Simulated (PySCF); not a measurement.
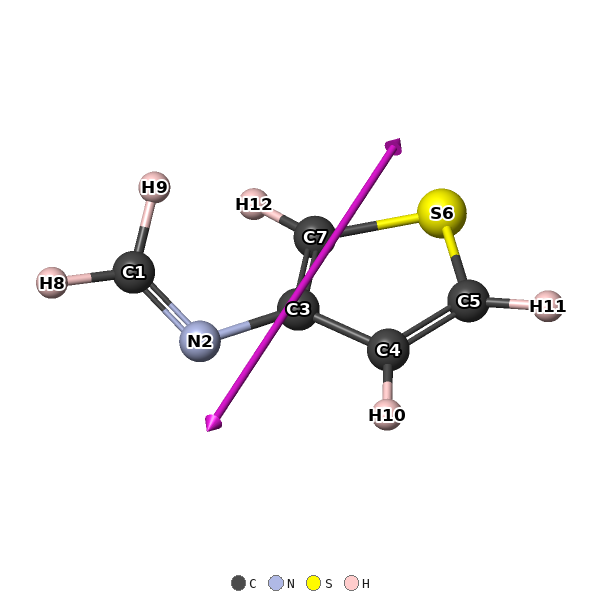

The double arrow shows the direction of the transition dipole to excited singlet state 3 (its length means nothing). Geometry: a distorted geometry made from a computed GFN2-xTB structure, not a minimum. Method: TDDFT CAM-B3LYP/def2-SVPD, vertical, gas phase, core orbitals frozen in the response (PySCF 2.14.0).

Give its energy, strength and character.

5.48 eV (226 nm), oscillator strength 0.047, mainly HOMO → LUMO+1 (weight 0.56); transition dipole 1.51 D.

Run time: the TDDFT CAM-B3LYP/def2-SVPD run behind this (12 atoms in its input) took 29 s (wall time) on one thread (processor not recorded).
